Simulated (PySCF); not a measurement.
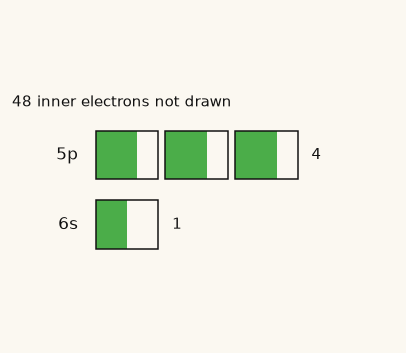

*The outer shells of the nominal configuration: a box for each of the 2l + 1 orbitals, shaded by the share of the shell that is filled, with the electron count at the right.*

## Atomic calculation for I

- system: I, configuration 1s2 2s2 2p6 3s2 3p6 3d10 4s2 4p6 4d10 5s2 5p4 6s1, multiplicity 4.
- method: unrestricted BHandHLYP, aug-cc-pV5Z-PP with ECP28, scalar-relativistic core potential (PySCF)

**Input**
```python
from pyscf import gto, scf, dft, mp, cc
mol = gto.M(atom="I 0 0 0", charge=0, spin=3, symmetry="D2h",
            basis="aug-cc-pV5Z-PP",
            ecp="aug-cc-pV5Z-PP")
mf = dft.UKS(mol, xc="BHANDHLYP")
mf.irrep_nelec = {'Ag': (5, 4), 'B1g': (1, 1), 'B2g': (1, 1), 'B3g': (1, 1), 'B1u': (2, 1), 'B2u': (2, 2), 'B3u': (2, 1)}
mf.kernel()
```

The script is an equivalent of what the driver set up; the driver started from orbitals of its own, so the log can be shorter than this script's would be, and it computed the properties (radii, ⟨L²⟩, response) afterwards. It held the occupations shell by shell, which the script's counts by irreducible representation don't always enforce.

Hardware: 1 CPU thread, shared host.

**The program's output (extracts)**
```
damping factor = 0
level_shift factor = 0
DIIS = <class 'pyscf.scf.diis.CDIIS'>
diis_start_cycle = 1
diis_space = 10
diis_damp = 0
SCF conv_tol = 1e-09
SCF conv_tol_grad = None
number electrons alpha = 14  beta = 11
XC functionals = BHANDHLYP
    A. D. Becke.,  J. Chem. Phys. 98, 1372 (1993)
    Defined through Gaussian implementation.
cycle= 1 E= -295.384732158684  delta_E= -0.00608  |g|= 0.0174  |ddm|= 0.773
cycle= 2 E= -295.384983914577  delta_E= -0.000252  |g|= 0.00663  |ddm|= 0.183
cycle= 3 E= -295.385017527715  delta_E= -3.36e-05  |g|= 0.00298  |ddm|= 0.0745
cycle= 4 E= -295.385027366077  delta_E= -9.84e-06  |g|= 0.00059  |ddm|= 0.033
cycle= 5 E= -295.385030463412  delta_E= -3.1e-06  |g|= 0.000254  |ddm|= 0.0168
cycle= 6 E= -295.38503122375  delta_E= -7.6e-07  |g|= 4.6e-05  |ddm|= 0.00805
cycle= 7 E= -295.385031240569  delta_E= -1.68e-08  |g|= 5.35e-06  |ddm|= 0.00113
cycle= 8 E= -295.385031240615  delta_E= -4.6e-11  |g|= 8.9e-07  |ddm|= 0.000121
converged SCF energy = -295.385031240615  <S^2> = 3.7536225  2S+1 = 4.0018108
```

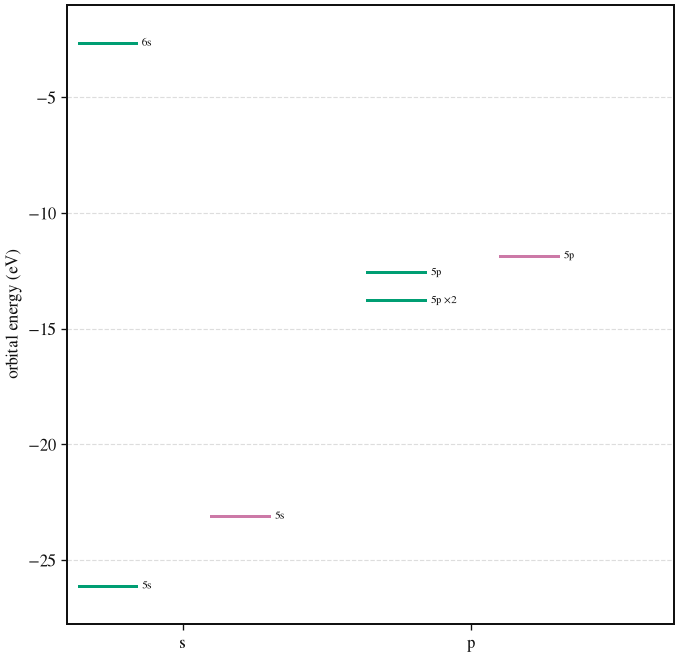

*Orbital energies of the mean field, from the top down to −26.1 eV, by angular momentum, α spin at the left of each column and β at the right; ×n counts the orbitals under one label. Empty levels that the record names by l alone aren't drawn.*

The highest filled orbital is 6s α at −2.65 eV, the lowest empty one p β at −7.28 eV.

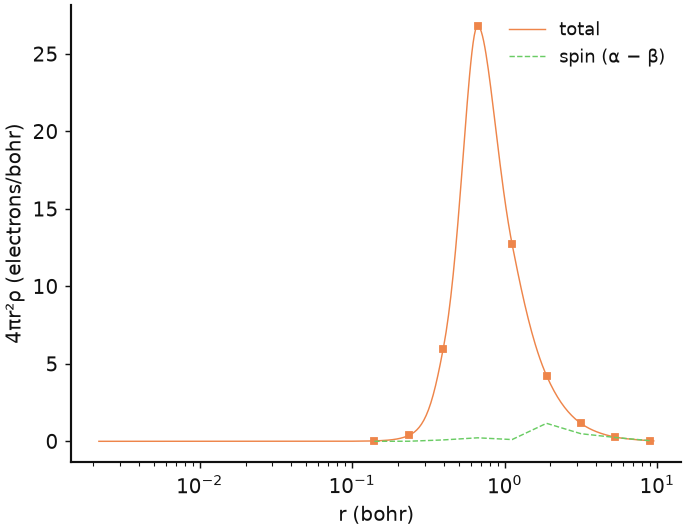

*Spherically averaged radial density 4πr²ρ of the mean field (valence electrons alone, under a core potential) and its spin part; markers are the stored points, which are sparse, and the line is a monotone interpolation between them.*

The largest stored value is 26.8 electrons/bohr at r = 0.67 bohr. Root-mean-square radii of the shells: 4s 0.795, 4p 0.854, 4d 1.00, 5s 2.06, 5p 2.51, 6s 5.97 bohr.

**Results in brief**

| quantity | value |
| --- | --- |
| outcome | converged |
| total energy (valence electrons, under a core potential) | −295.385031 hartree |
| ⟨S²⟩ | 3.754 |
| ⟨L²⟩ | 2.05 |
| SCF iterations | 8 |
| CPU time | 4 s (integrals apart) |

**Notes**

This is not the ground configuration of the species.
